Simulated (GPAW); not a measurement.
## A Sn chain with a C atom bridging one bond: transmission at several levels: single-zeta polarised basis

GPAW 26.7.0; GPAW LCAO, PAW setups; Landauer transmission from Green's functions with principal layers (ASE), zero bias.

One radial function a shell plus polarisation makes the matrices smaller; the question is what that costs.

Contents of run.py:

```python
import json
import numpy as np
from ase import Atoms
from ase.transport.calculators import TransportCalculator
from gpaw import GPAW, FermiDirac
from gpaw.lcao.tools import get_lcao_hamiltonian
from scipy.linalg import eigh

# The junction with lead layers at both ends, along the third cell vector
device = Atoms(
    ['Sn', 'Sn', 'Sn', 'Sn', 'Sn', 'C', 'Sn', 'Sn', 'Sn', 'Sn', 'Sn'],
    positions=[
        [4.50000, 4.50000, 1.37500],
        [4.50000, 4.50000, 4.12500],
        [4.50000, 4.50000, 6.87500],
        [4.50000, 4.50000, 9.62500],
        [4.50000, 4.50000, 12.37500],
        [5.79361, 4.50000, 13.85000],
        [4.50000, 4.50000, 15.32500],
        [4.50000, 4.50000, 18.07500],
        [4.50000, 4.50000, 20.82500],
        [4.50000, 4.50000, 23.57500],
        [4.50000, 4.50000, 26.32500]],
    cell=[[9.0, 0.0, 0.0], [0.0, 9.0, 0.0], [0.0, 0.0, 27.7]],
    pbc=True)

# One principal layer of the lead: the first 3 atoms of the device
lead = Atoms(
    ['Sn', 'Sn', 'Sn'],
    positions=[
        [4.50000, 4.50000, 1.37500],
        [4.50000, 4.50000, 4.12500],
        [4.50000, 4.50000, 6.87500]],
    cell=[[9.0, 0.0, 0.0], [0.0, 9.0, 0.0], [0.0, 0.0, 8.25]],
    pbc=True)

settings = dict(mode='lcao', basis='szp(dzp)', xc='PBE', h=0.2,
                occupations=FermiDirac(0.1), maxiter=250,
                mixer=dict(beta=0.1, nmaxold=8, weight=100.0),
                convergence=dict(density=0.0001))
energies = np.arange(-2, 2 + 1e-9, 0.05)
eta = 0.0001
n1, n2 = 1, 1
# k and -k transmit alike, so half of the mesh across the current serves
mesh = [(i, j) for i in range(n1) for j in range(n2) if (i, j) <= (-i % n1, -j % n2)]
weights = np.array([1 if (i, j) == (-i % n1, -j % n2) else 2 for i, j in mesh]) / (n1 * n2)

# [... helper functions left out ...]
fermi_lead = ground_state(lead, (1, 1, 14), 'lead.txt')
fermi_device = ground_state(device, (1, 1, 3), 'device.txt')
# [... loop over the mesh left out, but for ...]
        # Shift the lead onto the potential of the device's first layer
        shift = ((H[:, 0, 0] - H0[:, 0, 0]) / S0[0, 0]).real.mean()
# [...]
kT = 8.617333e-5 * 77
bias = [0.1, 0.2, 0.5, 1.0, 1.5, 2.0]
# [... integrals and printing left out ...]
```

Started as:

```bash
> OMP_NUM_THREADS=1 OPENBLAS_NUM_THREADS=1 python run.py
```

Before running it: what should come out for the conductance; and current through one cell, from the zero-bias transmission against bias?

Each channel passes at most one electron wave, so a value between whole numbers means that at least one channel is partly reflected. Current over bias at the lowest bias computed gives the conductance there: 109 μS, or 1.41 G₀ with G₀ = 2e²/h = 77.5 μS.

Numbers from this step:

```yaml
conductance: 1.408 G₀
largest_coupling_past_the_next_principal_layer: 3.63e-7 eV
largest_misfit_of_the_first_principal_layer: 0.05153 eV
shift_that_aligns_the_lead: 0.01359 eV
basis_functions_of_the_junction: 149
basis_functions_of_a_principal_layer: 42
transmission_at_the_fermi_level_one_spin: 1.409
```

One spin. Transmission, zone mean against energy, zero at the Fermi level:

```
energy (eV)  transmission, zone mean
    -2.0000                   0.0775
    -1.7500                   0.0167
    -1.5000                  0.00118
    -1.2500                   0.0459
    -1.0000                    0.169
    -0.7500                    0.729
    -0.5000                     1.09
    -0.2500                     1.42
    -0.1500                     1.45
     0.0000                     1.41
     0.2500                     1.22
     0.5000                     1.06
     0.7500                     1.05
     1.0000                     1.18
     1.2500                     1.35
     1.5000                     1.49
     1.7500                     1.58
     2.0000                     1.62
```

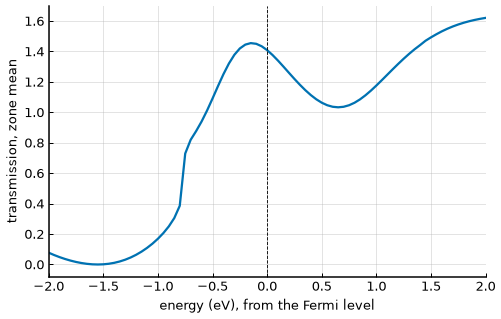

Transmission, zone mean, plotted against energy.

Not self-consistent under bias; the bias window is split evenly. Current through one cell, from the zero-bias transmission against bias:

```
bias (V)  current through one cell, from the zero-bias transmission (μA)
   0.100                                                            10.9
   0.200                                                            21.7
   0.500                                                            53.4
   1.000                                                             100
   1.500                                                             138
   2.000                                                             165
```

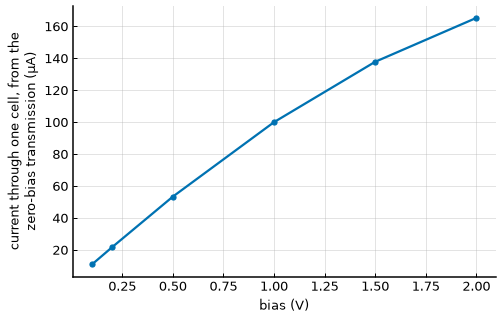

Current through one cell, from the zero-bias transmission against bias.

Transmission of the three most open eigenchannels against energy, zero at the Fermi level:

```
energy (eV)  channel 1  channel 2  channel 3
     -2.000     0.0775          0          0
     -1.500    0.00118          0          0
     -1.000      0.169          0          0
     -0.500      0.582      0.347      0.161
      0.000      0.648      0.413      0.347
      0.500      0.592      0.366      0.106
      1.000      0.643      0.532     7.0e-4
      1.500      0.752      0.711     0.0294
      2.000      0.860      0.716     0.0443
```

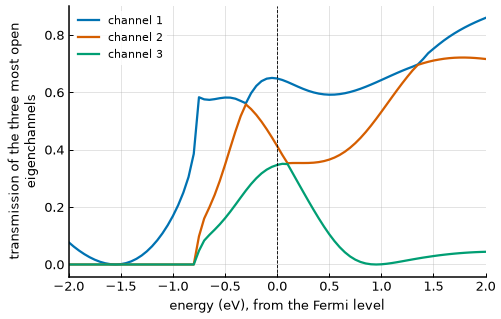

Transmission of the three most open eigenchannels, plotted against energy.

The run (GPAW, transmission, PBE, LCAO, Sn10C, 11 atoms, k-mesh 1×1×3, basis szp(dzp), transverse mesh 1×1) took 32 s on 1 thread of Arm Neoverse V1, shared host.

[Logs are printed without paths, hosts, clocks, repeated set-up lines and the standing remarks that a program may print on its own settings, such as how far it seeks lower states.]

[Hosts, paths, dates, database ids (printed as entryN), source tags and the programs' standing remarks are cut or masked in the printed files.]
